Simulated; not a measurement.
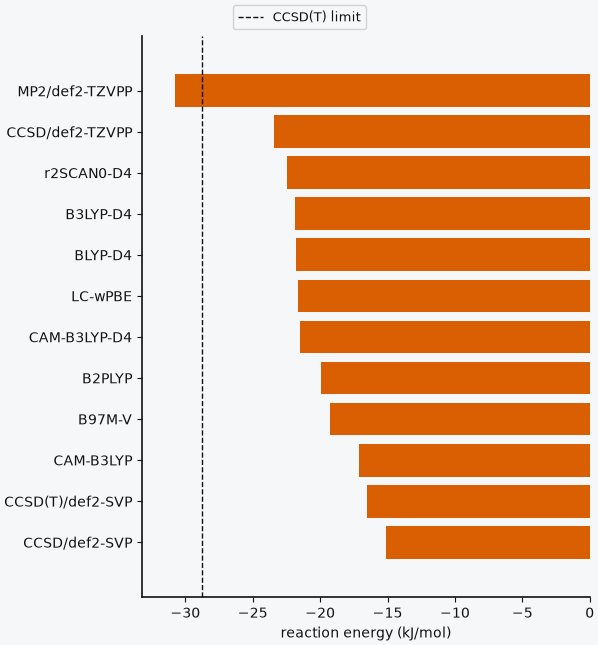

Electronic reaction energy of CH₄CdO₂ (C[O][Cd][OH]) + Si₂NH₆Cl ([SiH3]N[SiH2]Cl) → CH₈ClNSi₂ (CN([SiH3])[SiH2]Cl) + CdH₂O₂ ([OH][Cd][OH]) (SMILES in brackets) at several levels (functionals in def2-TZVPP unless a basis is named), isolated molecules at PBE0-D4 triple-zeta geometries, minima by their frequencies, no zero-point or thermal terms. The line is frozen-core CCSD(T) at the basis limit (MP2 extrapolated from triple and quadruple zeta, plus CCSD(T) less MP2 in a smaller set). B2PLYP holds a correlation term that converges slowly with the basis, so part of the distance to the limit is basis error. No dispersion term is added to LC-wPBE, B2PLYP and CAM-B3LYP. The distance of MP2/def2-TZVPP, CCSD/def2-TZVPP, CCSD(T)/def2-SVP and CCSD/def2-SVP to the limit includes basis error. Core potentials past Kr.

> Which level comes closest to the line (CCSD(T) limit), and which misses most?

Closest MP2/def2-TZVPP (−30.8 kJ/mol), against −28.8 kJ/mol; farthest CCSD/def2-SVP (−15.1 kJ/mol).

> Give the values.

| level | kJ/mol | less CCSD(T) limit |
| --- | --- | --- |
| MP2/def2-TZVPP | −30.8 | −2.0 |
| CCSD/def2-TZVPP | −23.4 | 5.3 |
| r2SCAN0-D4 | −22.5 | 6.3 |
| B3LYP-D4 | −21.9 | 6.9 |
| BLYP-D4 | −21.8 | 7.0 |
| LC-wPBE | −21.7 | 7.1 |
| CAM-B3LYP-D4 | −21.5 | 7.3 |
| B2PLYP | −20.0 | 8.8 |
| B97M-V | −19.2 | 9.5 |
| CAM-B3LYP | −17.1 | 11.6 |
| CCSD(T)/def2-SVP | −16.5 | 12.3 |
| CCSD/def2-SVP | −15.1 | 13.7 |
| CCSD(T) limit | −28.8 | 0.0 |

Known limits of this run: outer-core shells are correlated without core-valence functions, which makes the correlated values less sure; one conformer of each flexible molecule.
